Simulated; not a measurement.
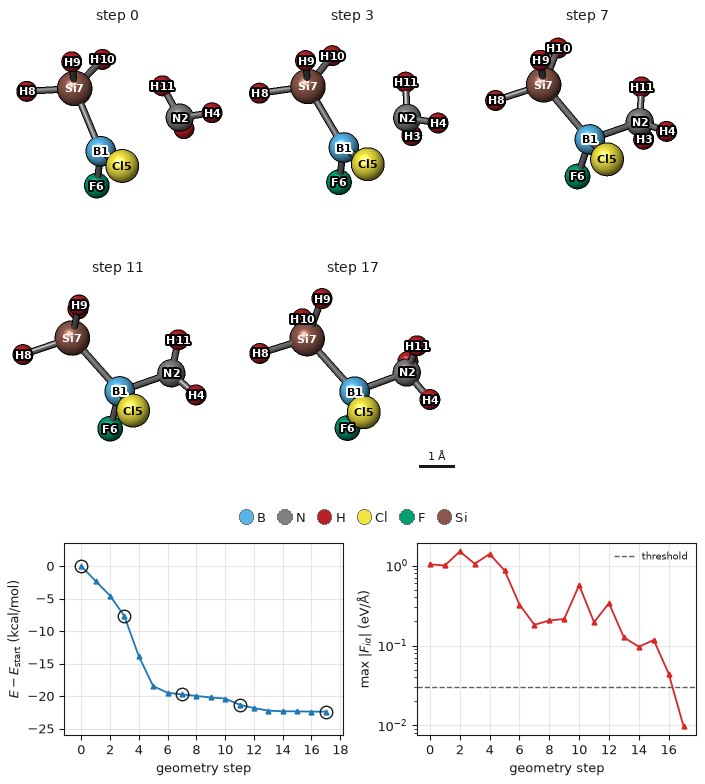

Frames of a relaxation of BSiNH₆ClF, marked on the history of the run. The picture is a ball-and-stick view, seen at a tilt.

The run was meant to prepare an end point of a later path (reaction) calculation, from a guessed geometry; whether the relaxed structure still is that end point isn't judged here.

Method: RKS CAM-B3LYP-D4/def2-SVP.

Input
```yaml
crystal:
  periodic: [false, false, false]
  atoms:
    - { symbol: B, position_ang: [0.146298, -0.567804, -0.355821] }
    - { symbol: "N", position_ang: [0.066228, 0.195116, 2.273775] }
    - { symbol: H, position_ang: [-0.879317, 0.351632, 2.629472] }
    - { symbol: H, position_ang: [0.698678, 0.816569, 2.775154] }
    - { symbol: Cl, position_ang: [1.498012, 0.400641, -0.953005] }
    - { symbol: F, position_ang: [-1.07145, -0.104165, -0.581423] }
    - { symbol: Si, position_ang: [0.467943, -2.386128, 0.350153] }
    - { symbol: H, position_ang: [-0.408703, -3.393652, -0.324689] }
    - { symbol: H, position_ang: [1.888296, -2.781013, 0.131373] }
    - { symbol: H, position_ang: [0.193539, -2.537618, 1.81337] }
    - { symbol: H, position_ang: [0.321575, -0.787878, 2.48844] }
basis:
  gaussian: { orbitals: def2-SVP }
hamiltonian:
  xc: cam_b3lyp
  dispersion: d4
relax:
  f_tol: 0.03
  max_steps: 50
```

Run as
```bash
dft run input.yaml --threads 4 --pin off --max-ram 5120MiB --backend cpu --events-out ev --progress --plain --runs-dir out
```

What happens along the run?

Over 17 geometry steps the energy falls by 22.4 kcal/mol. Largest force component: 1 eV/Å at the start, 0.0098 eV/Å at the end. The largest move after the best rigid fit is that of H10, 1.20 Å. By element the largest moves are H 1.20 Å, B 0.77 Å, F 0.69 Å, N 0.43 Å, Cl 0.38 Å, Si 0.22 Å. Near-neighbour distances that change, for instance: B1–N2 2.739 → 1.644 Å, B1–Cl5 1.767 → 1.863 Å, B1–Si7 1.977 → 2.043 Å, B1–F6 1.322 → 1.377 Å. New bonds form, among them: B1–N2 (2.74 → 1.64 Å). Among the angles between lasting bonds that change: Cl5–B1–Si7 120.0° → 111.7°, F6–B1–Si7 122.2° → 115.9°, Cl5–B1–F6 117.0° → 112.3°. The run took 33 s on 4 threads of Intel(R) Xeon(R) Platinum 8488C (Sapphire Rapids) (shared host), peak memory 0.31 GiB. From step 0 to 3: H4 moves most (0.46 Å), energy −7.70 kcal/mol. From step 3 to 7: B1 moves most (0.44 Å), energy −12.0 kcal/mol. From step 7 to 11: H11 moves most (0.59 Å), energy −1.58 kcal/mol. From step 11 to 17: H atoms move most (0.46 Å), energy −1.08 kcal/mol.

```csv
step,"E − E(0), kcal/mol","largest force component, eV/Å"
0,0.00,1.0362
1,-2.30,1.0034
2,-4.54,1.5014
3,-7.70,1.0546
4,-13.84,1.3965
5,-18.45,0.8689
6,-19.49,0.3257
7,-19.74,0.1816
8,-19.98,0.2059
9,-20.21,0.2147
10,-20.38,0.5698
11,-21.32,0.1958
12,-21.84,0.3385
13,-22.24,0.1264
14,-22.33,0.0966
15,-22.35,0.1171
16,-22.39,0.0445
17,-22.40,0.0098
```
